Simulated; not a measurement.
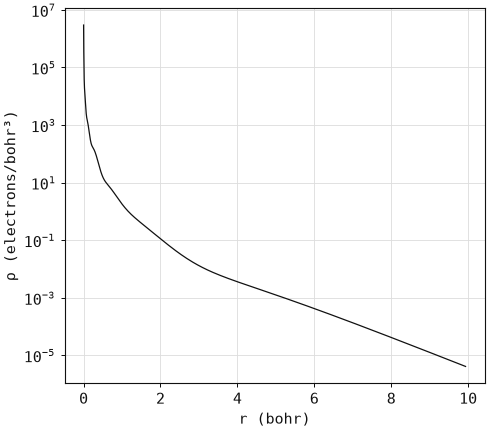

The neutral plutonium atom in the configuration [Rn] 5f6 7s2 (high spin). Level of theory: scalar-relativistic Kohn-Sham, LDA (Slater exchange, Perdew-Wang correlation), spin-polarised, spherical densities, finite nucleus. Computed with the in-house radial solver.

The plot shows the electron density ρ(r) on a logarithmic scale.

**Read the plot.**

The density falls from 3.0×10⁶ electrons/bohr³ at the inner end (r = 0.00053 bohr) to 0.001 at r = 5.21 bohr, a common measure of the size of an atom or ion. The steps in the slope mark the shells; the radial density has its minima at 0.017, 0.072 and 0.20 bohr.

Run time: the run behind this took 2.8 s of wall time on one thread (processor not recorded).
